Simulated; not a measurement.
**C₂H₈AlN: reading failed and doubtful runs**

Aim: try 3 inputs for C₂H₈AlN as typed, read how each ends, and find what has to change.

The runs use an electronic-structure code, Gaussian basis; the settings change from run to run.

**1. The geometry**

The structure was relaxed beforehand with PBE0-D4 in a triple-zeta def2 set.

12 atoms, charge 0, spin multiplicity 1.

Atoms are counted from 1 here; the program's logs count them from 0.

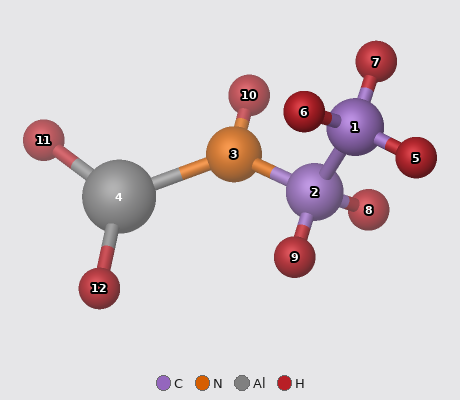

The structure; carbon purple, nitrogen orange, aluminium grey, hydrogen red; atoms are numbered from 1 in the order of the file.

Geometry (Å):

```xyz
12
C2H8AlN
C    -0.0121    1.7087   -0.1608
C    -0.6384    0.4032    0.2981
N     0.3300   -0.6551    0.5004
Al    0.4691   -2.1981   -0.3514
H    -0.7715    2.4837   -0.2952
H     0.5151    1.5720   -1.1080
H     0.7107    2.0735    0.5749
H    -1.2130    0.5825    1.2172
H    -1.3632    0.0647   -0.4497
H     1.0009   -0.4151    1.2174
H     1.6486   -3.1674    0.0706
H    -0.5995   -2.5080   -1.4795
```

**2. Try 1**

File in.yaml:

```yaml
crystal:
  periodic: [true, true, true]
  atoms:
    - {symbol: C, position_ang: [0.061318, 1.881058, -0.132715]}
    - {symbol: C, position_ang: [-0.641318, 0.341432, 0.138428]}
    - {symbol: N, position_ang: [0.420094, -0.564810, 0.565042]}
    - {symbol: Al, position_ang: [0.393345, -1.871624, -0.614878]}
    - {symbol: H, position_ang: [-0.930714, 2.365601, -0.260023]}
    - {symbol: H, position_ang: [0.694273, 1.521064, -1.352500]}
    - {symbol: H, position_ang: [0.652776, 1.995763, 0.542009]}
    - {symbol: H, position_ang: [-1.039337, 0.687008, 1.298410]}
    - {symbol: H, position_ang: [-1.075495, -0.081664, -0.483089]}
    - {symbol: H, position_ang: [1.034457, -0.498036, 1.004871]}
    - {symbol: H, position_ang: [1.620694, -3.284956, 0.115198]}
    - {symbol: H, position_ang: [-0.428839, -2.409625, -1.540720]}
basis:
  gaussian: {orbitals: cc-pVTZ}
hamiltonian: {xc: {name: B97}}
```

On the command line:

```
> dft run in.yaml --threads 2 --pin off --events-out ev --progress --plain --max-ram 4352MiB
```

The program printed:

```text
Error: YAML parse error: error: line 2 column 3: crystal: missing field `lattice` (a structure is typed as `lattice` and `atoms`, a molecule's as `atoms` in Å alone, or read from a run's directory, `checkpoint`)
 --> <input>:2:3
  |
1 | crystal:
2 |   periodic: [true, true, true]
  |   ^ crystal: missing field `lattice` (a structure is typed as `lattice` and `atoms`, a molecule's as `atoms` in Å alone, or read from a run's directory, `checkpoint`)
3 |   atoms:
4 |     - {symbol: C, position_ang: [0.061318, 1.881058, -0.132715]}
  |
```

Run time: 0.05 s. Hardware: 2 threads of Arm Neoverse V1, shared host.

Diagnosis: Refused before any calculation. The molecule is marked periodic without a cell. Its coordinates are also moved off the relaxed structure. Fix: set periodic to false, or give a lattice.

**3. Try 2**

File in.yaml:

```yaml
crystal:
  periodic: [true, true, true]
  atoms:
    - {symbol: C, position_ang: [-0.050745, 1.705027, -0.129297]}
    - {symbol: C, position_ang: [-0.622647, 0.421913, 0.291718]}
    - {symbol: N, position_ang: [0.296252, -0.573382, 0.477510]}
    - {symbol: Al, position_ang: [0.480588, -2.222127, -0.354423]}
    - {symbol: H, position_ang: [-0.792865, 2.490255, -0.343011]}
    - {symbol: H, position_ang: [0.507028, 1.534741, -1.079818]}
    - {symbol: H, position_ang: [0.735292, 2.098713, 0.572145]}
    - {symbol: H, position_ang: [-1.249380, 0.610692, 1.220053]}
    - {symbol: H, position_ang: [-1.366925, 0.065724, -0.439828]}
    - {symbol: H, position_ang: [1.046202, -0.392169, 1.211427]}
    - {symbol: H, position_ang: [1.606500, -3.092308, 0.067610]}
    - {symbol: H, position_ang: [-0.587178, -2.491917, -1.467507]}
basis:
  gaussian: {orbitals: def2-mTZVP}
hamiltonian: {xc: {name: B2PLYP}}
```

Launched as before.

The program printed:

```text
Error: YAML parse error: error: line 2 column 3: crystal: missing field `lattice` (a structure is typed as `lattice` and `atoms`, a molecule's as `atoms` in Å alone, or read from a run's directory, `checkpoint`)
 --> <input>:2:3
  |
1 | crystal:
2 |   periodic: [true, true, true]
  |   ^ crystal: missing field `lattice` (a structure is typed as `lattice` and `atoms`, a molecule's as `atoms` in Å alone, or read from a run's directory, `checkpoint`)
3 |   atoms:
4 |     - {symbol: C, position_ang: [-0.050745, 1.705027, -0.129297]}
  |
```

Run time: 0.05 s. Hardware: 2 threads of Arm Neoverse V1, shared host.

What is wrong: The program refused the input. The molecule is marked periodic without a cell. Its coordinates are also moved off the relaxed structure. Fix: set periodic to false, or give a lattice.

**4. Try 3**

File in.yaml:

```yaml
crystal:
  periodic: [false, false, false]
  atoms:
    - {symbol: C, position_ang: [-0.012109, 1.708684, -0.160785]}
    - {symbol: C, position_ang: [-0.638360, 0.403250, 0.298086]}
    - {symbol: N, position_ang: [0.330026, -0.655095, 0.500403]}
    - {symbol: Al, position_ang: [0.469141, -2.198089, -0.351412]}
    - {symbol: H, position_ang: [-0.771530, 2.483749, -0.295236]}
    - {symbol: H, position_ang: [0.515070, 1.572000, -1.108003]}
    - {symbol: H, position_ang: [0.710740, 2.073480, 0.574854]}
    - {symbol: H, position_ang: [-1.212961, 0.582477, 1.217170]}
    - {symbol: H, position_ang: [-1.363165, 0.064726, -0.449662]}
    - {symbol: H, position_ang: [1.000880, -0.415067, 1.217355]}
    - {symbol: H, position_ang: [1.648630, -3.167432, 0.070624]}
    - {symbol: H, position_ang: [-0.599462, -2.507983, -1.479493]}
basis:
  gaussian: {orbitals: 6-31G}
magnetization: {spin_polarized: true, initial_magnetization: 2}
hamiltonian: {xc: {name: wB97M-V}, dispersion: d4}
output: {forces: true}
```

Same command.

The program printed:

```text
Error: invalid value for `hamiltonian.dispersion`: no damping is tabulated for this functional; type it, or the functional that lends it
```

Run time: 0.05 s. Hardware: 2 threads of Arm Neoverse V1, shared host.

**Diagnosis.** The program refused the input. The dispersion term doesn't go with the functional. It also asks for charge 0 and multiplicity 3, another species or state than the molecule above. To mend it, leave the dispersion key out, since this functional holds its own nonlocal correlation, and set charge and spin to those of the species named.

**5. How the tries ended**

```tsv
try	level	ended	cause	time
1	B97/cc-pVTZ	refused	the molecule is marked periodic without a cell	0.05 s
2	B2PLYP/def2-mTZVP	refused	the molecule is marked periodic without a cell	0.05 s
3	wB97M-V/6-31G	refused	the dispersion term doesn't go with the functional	0.05 s
```

In words: 3 refused. A refusal costs next to no computing time.
